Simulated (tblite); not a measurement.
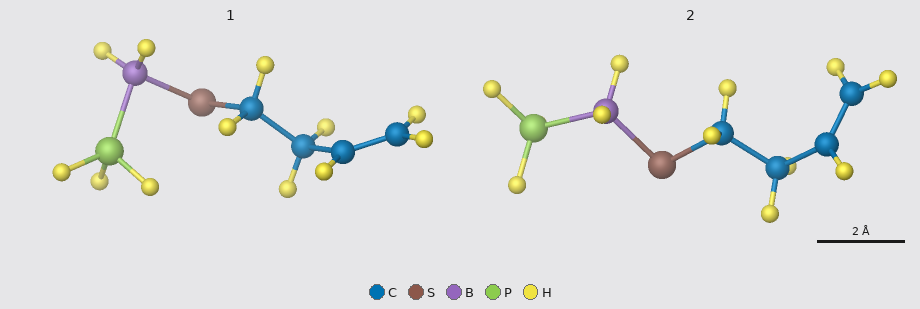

Two geometries of C4H12BPS, drawn at one scale. One is the start of a relaxation, the other its converged end. A ball-and-stick model, seen at a tilt.

Level of theory: tblite 0.8.0, GFN2-xTB geometry optimisation, gas phase. 

**Which of the two is the end point?**

Structure 1 is the relaxed one. After 218 geometry steps the energy has fallen by 14.4 kcal/mol. The atom that moves furthest after the best rigid fit is an H atom (2.33 Å). Largest moves by element: H 2.33 Å, S 1.62 Å, P 1.18 Å, B 1.03 Å, C 1.00 Å. Among the contacts that change: P–S 3.095 → 2.724 Å, B–P 1.886 → 1.929 Å, H–P 1.413 → 1.378 Å, C–C 1.547 → 1.524 Å. Among the angles between lasting bonds that change: B–P–H 109.5° → 130.9°, S–B–P 109.4° → 90.0°, H–P–H 109.4° → 96.5°. Among other motions, groups turn about B–S by about 95°, C–C by about 50°. The run took 1.7 s on 1 thread of Arm Neoverse V1, with other jobs on the host.
